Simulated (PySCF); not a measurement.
Atomic calculation for Mo⁺

- system: Mo⁺, configuration 1s2 2s2 2p6 3s2 3p6 3d10 4s2 4p6 4d4 5p1, multiplicity 6.
- method: unrestricted PBE0, aug-cc-pVTZ-PP with ECP28, scalar-relativistic core potential (PySCF)

## Input
```python
from pyscf import gto, scf, dft, mp, cc
mol = gto.M(atom="Mo 0 0 0", charge=1, spin=5, symmetry="D2h",
            basis="aug-cc-pVTZ-PP",
            ecp="aug-cc-pVTZ-PP")
mf = dft.UKS(mol, xc="PBE0")
mf.irrep_nelec = {'Ag': (2, 1), 'B1g': (1, 0), 'B2g': (1, 0), 'B3g': (1, 0), 'B1u': (2, 1), 'B2u': (1, 1), 'B3u': (1, 1)}
mf.kernel()
```

The script is an equivalent of what the driver set up; the driver started from orbitals of its own, so the log can be shorter than this script's would be, and it computed the properties (radii, ⟨L²⟩, response) afterwards. It held the occupations shell by shell, which the script's counts by irreducible representation don't always enforce.

## Log (extracts)
```
damping factor = 0
level_shift factor = 0
DIIS = <class 'pyscf.scf.diis.CDIIS'>
diis_start_cycle = 1
diis_space = 10
diis_damp = 0
SCF conv_tol = 1e-09
SCF conv_tol_grad = None
number electrons alpha = 9  beta = 4
XC functionals = PBE0
    C. Adamo and V. Barone.,  J. Chem. Phys. 110, 6158 (1999)
    M. Ernzerhof and G. E. Scuseria.,  J. Chem. Phys. 110, 5029 (1999)
cycle= 1 E= -67.3978215745075  delta_E= -0.00388  |g|= 0.013  |ddm|= 0.271
cycle= 2 E= -67.3979232959769  delta_E= -0.000102  |g|= 0.00209  |ddm|= 0.123
cycle= 3 E= -67.3979275977029  delta_E= -4.3e-06  |g|= 0.000516  |ddm|= 0.0305
cycle= 4 E= -67.3979278854232  delta_E= -2.88e-07  |g|= 0.00019  |ddm|= 0.00872
cycle= 5 E= -67.3979279023946  delta_E= -1.7e-08  |g|= 2.19e-05  |ddm|= 0.00143
cycle= 6 E= -67.3979279029763  delta_E= -5.82e-10  |g|= 1.02e-06  |ddm|= 0.00041
converged SCF energy = -67.3979279029763  <S^2> = 8.7509276  2S+1 = 6.0003092
```

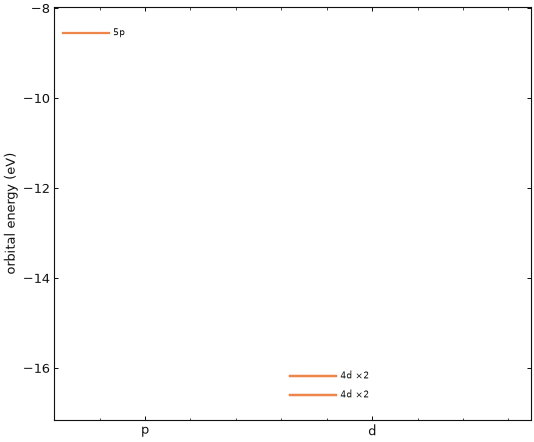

Fig. 1: Orbital energies of the mean field, from the top down to −16.6 eV, by angular momentum, α spin at the left of each column and β at the right; ×n counts the orbitals under one label. Empty levels that the record names by l alone aren't drawn. The highest filled orbital is 5p α at −8.55 eV, the lowest empty one d α at −12.8 eV.

## Summary

| quantity | value |
| --- | --- |
| outcome | converged |
| total energy (valence electrons, under a core potential) | −67.397928 hartree |
| ⟨S²⟩ | 8.751 |
| ⟨L²⟩ | 8.01 |
| SCF iterations | 6 |
| hardware | 1 CPU thread, shared host |
| CPU time | 28 s (integrals apart) |

## Notes

The driver held the occupations shell by shell, and empty d and s levels lie below the filled 5p. This is not the ground configuration of the species. ⟨L²⟩ departs from that of the intended term, so the determinant mixes terms. Caveats: unstable response matrix: no polarizability.
